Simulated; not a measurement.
CBFGa (charge +1)

The calculation's input:

```
crystal:
  periodic: [false, false, false]
  atoms:
    - symbol: C
      position_ang: [-0.105759, -0.463773, -1.302811]
    - symbol: B
      position_ang: [-1.327599, -1.096193, -0.833860]
    - symbol: F
      position_ang: [-2.402273, -1.714897, -0.638643]
    - symbol: Ga
      position_ang: [0.631100, 0.410321, 0.128434]
basis:
  gaussian:
    orbitals: def2-TZVPD
total_charge: 1
hamiltonian:
  xc: {name: PBE0}
output: {forces: true, orbitals: {seedname: orbitals}}
```

Run with:

```sh
dft run input.yaml --threads 1 --pin off --max-ram 2610MiB --events-out events.jsonl --progress --plain --runs-dir runs
```

Geometry: PBE0-D3(BJ)/def2-SVP.

Computed with an electronic-structure code, isolated molecule in a Gaussian basis; Kohn-Sham density functional theory, functional PBE0.

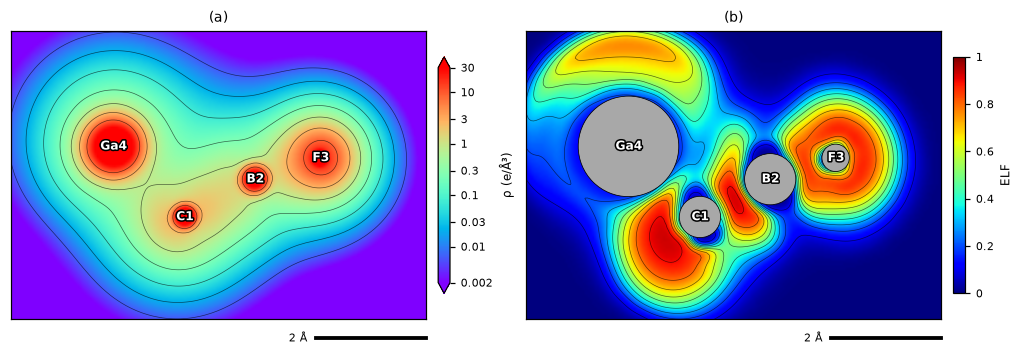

Figure 1. (a) total electron density; (b) electron localisation function on the molecular plane. Grey discs cover the atomic cores in the ELF map.

Question: Describe what can be read from this map.

Answer:
- The plane passes through C, B, F and Ga nuclei.
- B–F (1.26 Å): ρ is about 2.7 e/Å³ halfway; the ELF peaks at about 0.85 between the atoms (a short, strongly polar bond).
- C–B (1.45 Å): ρ is about 1.6 e/Å³ halfway; the ELF peaks at about 0.90 between the atoms, as expected for localised, covalent bonding.
- C–Ga (1.83 Å): ρ is about 0.8 e/Å³ halfway; the ELF peaks at about 0.65 in the valence shell of C, 0.7 Å from its nucleus, and is about 0.30 at the midpoint.
- The ELF also peaks beside C1 and F3, away from the bonds: lone-pair regions.

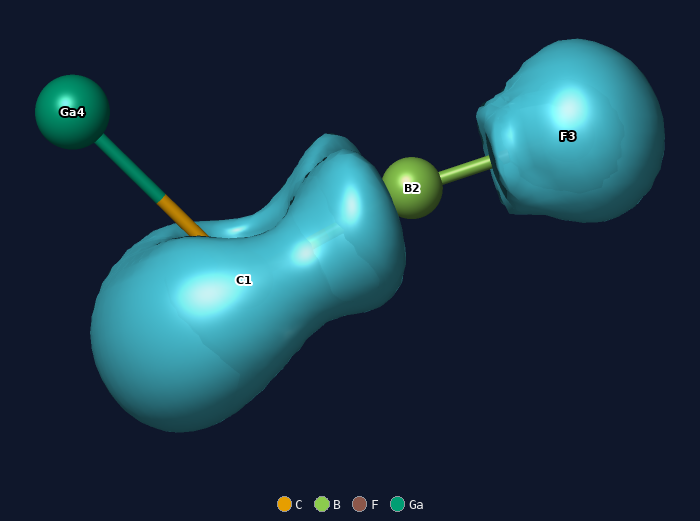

Figure 2. Isosurface of the electron localisation function at 0.8 (cyan), seen across its widest extent. Core shells and regions of very low density are left out.

Question: What do the ELF domains correspond to?

Answer: The surface consists of one region on C in which the atom's valence shell and bonds are merged and one region on F in which the atom's valence shell and bonds are merged.

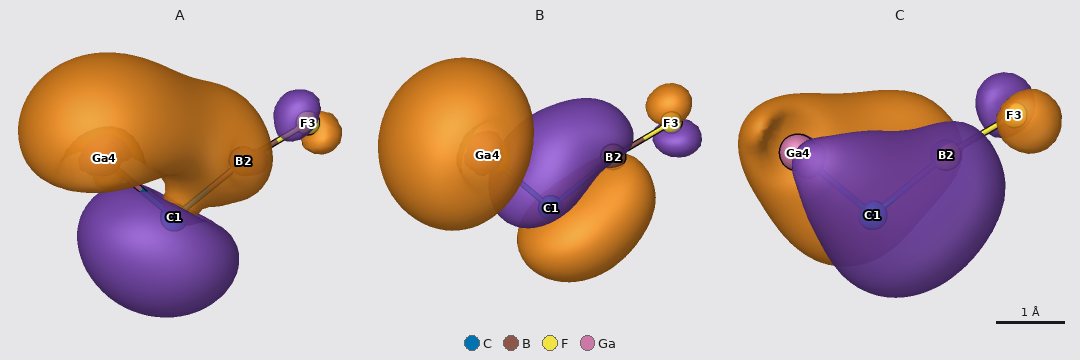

Figure 3. Three frontier orbitals at ±0.1 Å⁻³ᐟ² (orange and purple are the two phases), in no order.

Question: Which picture is the HOMO−1, the HOMO and the LUMO?

Answer: A is the HOMO−1 (−14.13 eV). Its weight (Hirshfeld) is mainly on C1 (about 50 %), Ga4 (about 35 %) and B2 (about 15 %); it is symmetric in the molecular plane (an in-plane orbital: σ, lone-pair or in-plane π type). C is the HOMO (−13.09 eV). Its weight (Hirshfeld) is mainly on C1 (about 55 %), B2 (about 20 %) and Ga4 (about 20 %); it changes sign across the molecular plane (π type); π-bonding across C1–B2 and C1–Ga4. B is the LUMO (−11.10 eV). By Hirshfeld shares it lies mainly on Ga4 (about 55 %), C1 (about 30 %) and B2 (about 15 %); it is symmetric in the molecular plane (an in-plane orbital: σ, lone-pair or in-plane π type).

Question: What is the HOMO–LUMO gap?

Answer: 1.99 eV between the orbital energies.

The run behind this (4 atoms in its input) took 14 s (wall time) on one thread of Arm Neoverse N1. The host was shared, so the time is rough. The program was a development build.
